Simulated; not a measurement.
**SiC/Be2C/HfN: a contact from a semiconductor to a metal**

Wanted: barrier heights, local density of states and T(E) for SiC/Be2C/HfN. The semiconductor is SiC zinc blende(111), undoped, with its far face capped by hydrogen, and the metal is HfN rock salt(111), with Be2C fluorite(111) between them (whole trilayers). After relaxation the nearest pair at the metal is N–Be at 1.65 Å, along the normal. The common net has a side of 3.097 Å, which strains the semiconductor by +0.0 %, the layer between by +1.1 % and the metal by -3.3 %, against typed lattice constants near PBE's. The first steps treat the bulk crystals alone.

Method: PBE DFT, plane waves, PAW files, in the first sound run; inputs show where later runs differ.

### Step 1. The structure

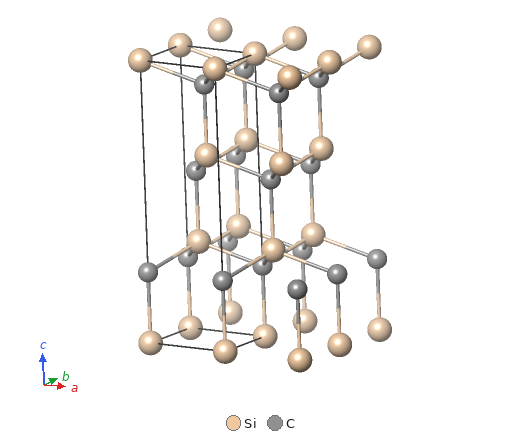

The starting structure, seen slightly off an axis (silicon light orange, carbon grey). 2×2×1 cells are drawn. Bonds to atoms that aren't drawn are left out. Some periodic images of atoms are drawn too.

### Step 2. Layer spacing of the electrode, electrode SiC zinc blende(111)

The electrode is held to the junction's net and relaxed along the normal; its spacing is used for the ideal lead layers.

input.yaml reads:

```yaml
crystal:
  lattice:
    - [3.097, 0.0, 0.0]
    - [-1.5485, 2.6820806755, 0.0]
    - [0.0, 0.0, 7.5866014998]
  atoms:
    - { symbol: Si, position: [0.0, 0.0, 0.0] }
    - { symbol: C, position: [0.0, 0.0, 0.25] }
    - { symbol: Si, position: [0.3333333333, 0.6666666667, 0.3333333333] }
    - { symbol: C, position: [0.3333333333, 0.6666666667, 0.5833333333] }
    - { symbol: Si, position: [0.6666666667, 0.3333333333, 0.6666666667] }
    - { symbol: C, position: [0.6666666667, 0.3333333333, 0.9166666667] }
kpoints:
  mp_grid: { grid: [12, 12, 4] }
scf:
  occupations: { method: fermi_dirac, width: 0.1 }
  max_iter: 150
hamiltonian:
  xc: pbe
relax:
  f_tol: 0.01
  max_steps: 40
  cell: { fix: [a, b, angles] }
```

Run with:

```
dft run input.yaml --threads 4 --pin off --max-ram 10240MiB --backend cpu --events-out ev --progress --plain --runs-dir out
```

Numbers of over 12 decimals in the logs are rounded to 6 here.

The log of the run:

```text
Engine: dft, aarch64-unknown-linux-gnu
Pseudopotentials: kind: paw
Pseudopotential: Si, paw, valence charge 4, recommended cutoff 420 eV (normal), Si.paw
Pseudopotential: C, paw, valence charge 4, recommended cutoff 420 eV (normal), C.paw
Functional definition: PBE
  parameter kappa = 0.804
  parameter beta = 0.066725
  exchange = pbe_x(kappa = kappa, mu = beta*pi^2/3)
  correlation = pbe_c(beta = beta)
Crystal: 6 atoms, lattice volume = 63.017 Å³
Basis set: ecut = 420 eV, 1225 PW (Γ), exchange–correlation on 48×48×108 points (8 copies of the dense FFT grid, shifted against one another)
Bands: 18, of which v1, the nominal top of the filled ones, is band 12 counted from 1 (11 counted from 0)
Symmetry: 18 space group operations
Space group: R3m (ITA 160), of the structure as read, at distance tolerance 4.0e-5 Å
k-points: 69 of 576 (time reversal used)
Non-local potential: Si, projectors of the file, l = 0: 2, l = 1: 2, l = 2: 2
Non-local potential: C, projectors of the file, l = 0: 2, l = 1: 2, l = 2: 1
PAW form: soft (Blöchl's): semilocal exchange-correlation on the pseudo side does not see the compensation charge
PAW one-centre angular grid: Si, 110 points (default); XC on 64 Gauss nodes
PAW one-centre angular grid: C, 110 points (default); XC on 64 Gauss nodes
Initial density: superposition of atomic densities (neutral atoms: chi_scale 0, normalization atom), corrected by the library's trained network
Initial wavefunctions: pseudopotential atomic-orbital guess
Functional: x = pbe(κ = 0.804, μ = 0.219515), c = pbe(β = 0.066725)
SCF iter   1: F=—  HF=-2661.480583 eV  |F-HF|=—  |Δ(HF+E_count)|=         —  Δρ=2.38e-3  dr2=3.80e-3  ethr=1.77e-3  ⟨swp⟩=5.7  Hψ=7146  notcnv=0
preconditioner: auto → none  [insulator: Δε(μ)=1.348 eV  Ē_g=11.854 eV  σ=0.100 eV  W_gap=1.00  n_scr=4 (ndim 8)  ℏωp=22.9 eV  f_vac=0.000  D(μ)=0.00/eV (n_scr^D=0)  ε∞_Penn≈4.7]
SCF iter   2: F=—  HF=-2661.480514 eV  |F-HF|=—  |Δ(HF+E_count)|=   6.86e-5  Δρ=5.54e-4  dr2=5.85e-5  ethr=1.58e-5  ⟨swp⟩=2.3  Hψ=2590  notcnv=0
SCF iter   3: F=—  HF=-2661.480679 eV  |F-HF|=—  |Δ(HF+E_count)|=   1.65e-4  Δρ=2.58e-4  dr2=1.20e-5  ethr=2.44e-7  ⟨swp⟩=2.8  Hψ=1980  notcnv=0
iter 4 did not close the SCF: its close was put off for the readings that it lacked (scf_convergence_deferred on its scf_iter line)
SCF iter   4: F=-2661.480725 eV  HF=-2661.480725 eV  |F-HF|=1.88e-7  |Δ(HF+E_count)|=   4.61e-5  Δρ=1.36e-5  dr2=5.17e-8  ethr=5.01e-8  ⟨swp⟩=2.0  Hψ=1946  notcnv=0
iter 5 did not close the SCF: its close was put off for the readings that it lacked (scf_convergence_deferred on its scf_iter line)
SCF iter   5: F=-2661.480725 eV  HF=-2661.480725 eV  |F-HF|=7.41e-10  |Δ(HF+E_count)|=   2.12e-7  Δρ=1.49e-6  dr2=9.24e-10  ethr=2.16e-10  ⟨swp⟩=2.0  Hψ=1968  notcnv=0
SCF iter   6: F=-2661.480725 eV  HF=-2661.480725 eV  |F-HF|=3.09e-11  |Δ(HF+E_count)|=  8.72e-10  Δρ=2.40e-7  dr2=2.16e-11  ethr=3.85e-12  ⟨swp⟩=1.4  Hψ=3467  notcnv=0
SCF 1 converged in 6 iterations: F = -2661.480725 eV  dr2 = 2.16e-11
  greatest PAW one-centre occupation: 0.643 electrons in one spin orbital (limit 2), on the C atom at site 5 (counted from 0), in its partial waves of l = 0
relax step   1: F+E_penalty+E_count = -2661.48072521 eV  Δ(F+E_penalty+E_count) = +0.000e0 eV  max|allowed force component| = 6.019e-4 eV/Å  Δτ_max = 0.0000 Å  P = -0.028 GPa  Ω = 63.017 Å³  fix = [a, b, alpha, beta, gamma]  reactions: a -0.015, b -0.015 GPa  (6 SCF iters, dr2 threshold 1.00e-7 eV, accepted)
Crystal: 6 atoms, lattice volume = 63.013 Å³
Initial density: handed on by an earlier stage of this run
Initial wavefunctions: those handed on with the density
iter 1 solved again at ethr=1.37e-9 eV; its pass at ethr=3.10e-3 eV (dr2=3.29e-7 eV) is discarded
SCF iter   1: F=—  HF=-2661.480711 eV  |F-HF|=—  |Δ(HF+E_count)|=         —  Δρ=2.20e-5  dr2=3.34e-7  ethr=1.37e-9  ⟨swp⟩=2.7  Hψ=6870  notcnv=0
preconditioner: auto → none  [insulator: Δε(μ)=1.373 eV  Ē_g=11.864 eV  σ=0.100 eV  W_gap=1.00  n_scr=4 (ndim 8)  ℏωp=22.9 eV  f_vac=0.000  D(μ)=0.00/eV (n_scr^D=0)  ε∞_Penn≈4.7]
SCF iter   2: F=—  HF=-2661.480735 eV  |F-HF|=—  |Δ(HF+E_count)|=   2.39e-5  Δρ=5.92e-6  dr2=1.72e-8  ethr=1.37e-9  ⟨swp⟩=2.0  Hψ=2070  notcnv=0
iter 3 did not close the SCF: its close was put off for the readings that it lacked (scf_convergence_deferred on its scf_iter line)
SCF iter   3: F=-2661.480735 eV  HF=-2661.480735 eV  |F-HF|=8.64e-11  |Δ(HF+E_count)|=   4.45e-9  Δρ=1.91e-6  dr2=1.30e-9  ethr=7.19e-11  ⟨swp⟩=2.1  Hψ=2054  notcnv=0
iter 4 did not close the SCF: its close was put off for the readings that it lacked (scf_convergence_deferred on its scf_iter line)
SCF iter   4: F=-2661.480735 eV  HF=-2661.480735 eV  |F-HF|=1.64e-11  |Δ(HF+E_count)|=  2.50e-11  Δρ=3.09e-7  dr2=2.37e-11  ethr=5.40e-12  ⟨swp⟩=2.0  Hψ=2072  notcnv=0
iter 5 did not close the SCF: its close was put off for the readings that it lacked (scf_convergence_deferred on its scf_iter line)
SCF iter   5: F=-2661.480735 eV  HF=-2661.480735 eV  |F-HF|=9.09e-13  |Δ(HF+E_count)|=  1.86e-11  Δρ=2.91e-8  dr2=3.26e-13  ethr=1.00e-12  ⟨swp⟩=1.0  Hψ=1242  notcnv=0
iter 6 did not close the SCF: its close was put off for the readings that it lacked (scf_convergence_deferred on its scf_iter line)
SCF iter   6: F=-2661.480735 eV  HF=-2661.480735 eV  |F-HF|=4.55e-13  |Δ(HF+E_count)|=  4.55e-13  Δρ=5.73e-9  dr2=1.10e-14  ethr=1.00e-12  ⟨swp⟩=1.0  Hψ=1242  notcnv=0
SCF iter   7: F=-2661.480735 eV  HF=-2661.480735 eV  |F-HF|=0.00e0  |Δ(HF+E_count)|=  1.36e-12  Δρ=1.24e-9  dr2=7.56e-16  ethr=1.00e-12  ⟨swp⟩=1.0  Hψ=2760  notcnv=0
SCF 2 converged in 7 iterations: F = -2661.480735 eV  dr2 = 7.56e-16
relax step   2: F+E_penalty+E_count = -2661.48073472 eV  Δ(F+E_penalty+E_count) = -9.504e-6 eV  max|allowed force component| = 1.022e-3 eV/Å  Δτ_max = 0.0000 Å  P = -0.011 GPa  Ω = 63.013 Å³  energy of the carried Pulay correction = +8.637e-6 eV  fix = [a, b, alpha, beta, gamma]  reactions: a -0.010, b -0.010 GPa  (7 SCF iters, dr2 threshold 7.10e-9 eV, accepted)
Initial wavefunctions: pseudopotential atomic-orbital guess (no wavefunctions were taken with the density)
iter 1 solved again at ethr=7.88e-8 eV; its pass at ethr=3.10e-3 eV (dr2=1.89e-5 eV) is discarded
SCF iter   1: F=—  HF=-2661.480711 eV  |F-HF|=—  |Δ(HF+E_count)|=         —  Δρ=4.10e-6  dr2=4.73e-9  ethr=7.88e-8  ⟨swp⟩=3.0  Hψ=10492  notcnv=0
eigensolver tolerance schedule: the retry pair's looser diagonalisation over-reported the residual by 3996.91 of it (diagonalisation noise at 0.11 of the residual, at the tolerance the schedule requests for it); recorded, not acted on — ethr = c·dr2/N_el stays at c = 1.0e-1
SCF iter   2: F=—  HF=-2661.480735 eV  |F-HF|=—  |Δ(HF+E_count)|=   2.40e-5  Δρ=2.24e-6  dr2=1.79e-9  ethr=1.97e-11  ⟨swp⟩=3.0  Hψ=2815  notcnv=0
SCF iter   3: F=—  HF=-2661.480735 eV  |F-HF|=—  |Δ(HF+E_count)|=  2.13e-10  Δρ=1.44e-6  dr2=6.54e-10  ethr=7.44e-12  ⟨swp⟩=1.0  Hψ=1242  notcnv=0
SCF iter   4: F=—  HF=-2661.480735 eV  |F-HF|=—  |Δ(HF+E_count)|=  4.27e-11  Δρ=9.20e-7  dr2=2.44e-10  ethr=2.73e-12  ⟨swp⟩=1.0  Hψ=1242  notcnv=0
SCF iter   5: F=—  HF=-2661.480735 eV  |F-HF|=—  |Δ(HF+E_count)|=  1.82e-12  Δρ=7.00e-7  dr2=1.37e-10  ethr=1.02e-12  ⟨swp⟩=1.0  Hψ=1242  notcnv=0
SCF iter   6: F=—  HF=-2661.480735 eV  |F-HF|=—  |Δ(HF+E_count)|=  9.09e-13  Δρ=5.39e-7  dr2=8.16e-11  ethr=1.00e-12  ⟨swp⟩=1.0  Hψ=1242  notcnv=0
iter 7 did not close the SCF: its close was put off for the readings that it lacked (scf_convergence_deferred on its scf_iter line)
SCF iter   7: F=-2661.480735 eV  HF=-2661.480735 eV  |F-HF|=1.82e-12  |Δ(HF+E_count)|=  9.09e-13  Δρ=2.86e-7  dr2=2.31e-11  ethr=1.00e-12  ⟨swp⟩=1.0  Hψ=1242  notcnv=0
iter 8 did not close the SCF: its close was put off for the readings that it lacked (scf_convergence_deferred on its scf_iter line)
SCF iter   8: F=-2661.480735 eV  HF=-2661.480735 eV  |F-HF|=4.55e-13  |Δ(HF+E_count)|=  9.09e-13  Δρ=1.04e-7  dr2=3.04e-12  ethr=1.00e-12  ⟨swp⟩=1.0  Hψ=1242  notcnv=0
iter 9 did not close the SCF: its close was put off for the readings that it lacked (scf_convergence_deferred on its scf_iter line)
SCF iter   9: F=-2661.480735 eV  HF=-2661.480735 eV  |F-HF|=4.55e-13  |Δ(HF+E_count)|=  9.09e-13  Δρ=3.64e-8  dr2=3.63e-13  ethr=1.00e-12  ⟨swp⟩=1.0  Hψ=1242  notcnv=0
iter 10 did not close the SCF: its close was put off for the readings that it lacked (scf_convergence_deferred on its scf_iter line)
SCF iter  10: F=-2661.480735 eV  HF=-2661.480735 eV  |F-HF|=1.36e-12  |Δ(HF+E_count)|=  4.55e-13  Δρ=3.81e-10  dr2=8.67e-17  ethr=1.00e-12  ⟨swp⟩=1.0  Hψ=1242  notcnv=0
SCF iter  11: F=-2661.480735 eV  HF=-2661.480735 eV  |F-HF|=9.09e-13  |Δ(HF+E_count)|=  9.09e-13  Δρ=4.02e-10  dr2=8.26e-17  ethr=1.00e-12  ⟨swp⟩=1.0  Hψ=2766  notcnv=0
SCF 3 converged in 11 iterations: F = -2661.480735 eV  dr2 = 8.26e-17
relax step   3: F+E_penalty+E_count = -2661.48073472 eV  Δ(F+E_penalty+E_count) = +2.274e-12 eV  max|allowed force component| = 1.022e-3 eV/Å  Δτ_max = 0.0000 Å  P = -0.012 GPa  Ω = 63.013 Å³  fix = [a, b, alpha, beta, gamma]  reactions: a -0.011, b -0.011 GPa  stress off target by 1.37e-2 GPa on what of the cell is left free  SCF on the basis re-selected at this cell (its energy is not comparable with the rows above)  (11 SCF iters)
basis re-selected at this cell: Δ(F+E_penalty+E_count) = +2.274e-12 eV, ΔP = -0.000 GPa vs the last step (what re-selecting the basis moved, of the pressure what is left beyond the Pulay correction that the steps carried, after the strain that the cell walked since its last selection, with what the two solves' SCF thresholds leave and, on support functions, any second-order correction that the steps lacked; it is no  [...]
SCF converged after 11 iterations
Free energy (F): -2661.480735 eV
Harris-Foulkes:  -2661.480735 eV  (|F-HF|=9.09e-13)
Internal energy: -2661.480680 eV  (E = F + TS)
E sigma→0 (E₀):  -2661.480708 eV
Entropy (-TS):   -0.000054 eV (-0.009 meV/atom)
Fermi energy:    10.071551 eV
--- Per-component energies (eV) ---
  E_band       = 82.509951
  E_kinetic    = 404.742827
  E_local      = -315.956988  (includes V_loc(G=0)·N_el)
  E_nonlocal   = 154.990211
  E_hartree    = 96.611039
  E_xc         = -315.708293
  E_vxc        = -327.066085  (∫ρ·V_xc dr)
  E_paw        = -1836.062422  (= ΣΔE_a)
  E_vpaw       = -27.422126  (= ΣTr[D̂ρ^β])
  E_aug_tail   = 0.000034  (compensation charges beyond the density's cutoff)
  E_ewald      = -850.097088
  E_smearing   = -0.000054  (= −TS)
  E_closure    = 0.000000  (closes the sum)
  Σ components = -2661.480735   (vs F -2661.480735, Δ=0.00e0)
--- Forces (eV/Å), atoms counted from 1 ---
  atom   1  Si    -0.00000000     0.00000000     0.00102225
  atom   2  C      0.00000000    -0.00000000    -0.00102214
  atom   3  Si    -0.00000000     0.00000000     0.00102225
  atom   4  C      0.00000000    -0.00000000    -0.00102214
  atom   5  Si    -0.00000000     0.00000000     0.00102225
  atom   6  C      0.00000000    -0.00000000    -0.00102214
  max |Σ_I F_I| component: 3.54e-7 eV/Å
--- Stress (GPa, compression-positive) ---
       -0.010601       0.000000      -0.000000
        0.000000      -0.010601      -0.000000
       -0.000000      -0.000000      -0.013740
  P = ⅓ Tr σ = -0.0116 GPa (-0.116 kbar)
--- Relaxed structure (2 steps of the walk, 2 accepted, 1 SCFs on fresh bases) ---
  F+E_penalty+E_count = -2661.48073472 eV   max|allowed force component| = 1.022e-3 eV/Å   (the final SCF, on the basis selected at the relaxed cell)
  cell:  # Å, volume = 63.0125 Å³
    - [3.097000, 0, 0]
    - [-1.548500, 2.682081, 0]
    - [0, 0, 7.586017]
  atoms:
    - { symbol: Si, position: [0, 0, -3.873759538431512e-6] }
    - { symbol: C, position: [0, 0, 0.250004] }
    - { symbol: Si, position: [0.333333, 0.666667, 0.333329] }
    - { symbol: C, position: [0.333333, 0.666667, 0.583337] }
    - { symbol: Si, position: [0.666667, 0.333333, 0.666663] }
    - { symbol: C, position: [0.666667, 0.333333, 0.916671] }
```

Run time: 6.9 s. Hardware: 4 threads of Arm Neoverse V1, shared host; peak memory 0.43 GiB; 25 s of CPU time.

Little changed from the start: no atom moved by 0.005 Å and no cell edge by 0.1 %.

Numbers from this step:

| Item | Value |
| --- | --- |
| free energy | -2661.4807 eV |
| Fermi energy | 10.07 eV |
| pressure | -0.01165 GPa |

[end of part 1 of 6]

[Logs are printed without paths, hosts, clocks, repeated set-up lines and the standing remarks that a program may print on its own settings, such as how far it seeks lower states.]

[Hosts, paths, dates, database ids (printed as entryN), source tags and the programs' standing remarks are cut or masked in the printed files.]
